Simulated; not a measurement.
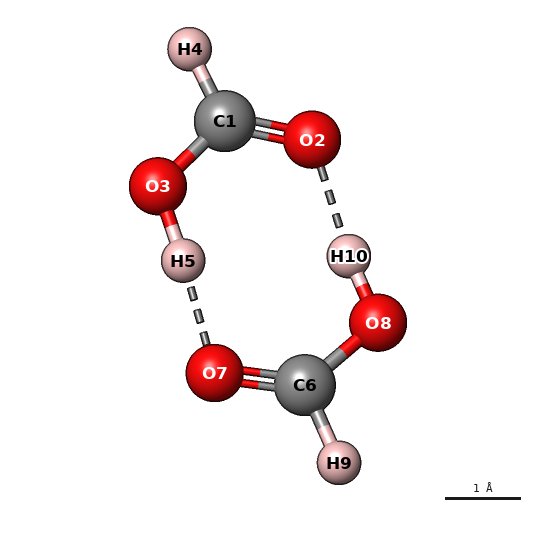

Simulated data, not a measurement (program: the program).

Broken lines mark hydrogen bonds. Geometry: a fixed input geometry, not necessarily a minimum.

Give donor, acceptor, H···A distance and D–H···A angle of each hydrogen bond.

```tsv
D–H···A	D–H (Å)	H···A (Å)	angle (°)	kind
O3–H5···O7	1.07	1.61	175	intermolecular
O8–H10···O2	1.00	1.67	173	intermolecular
```
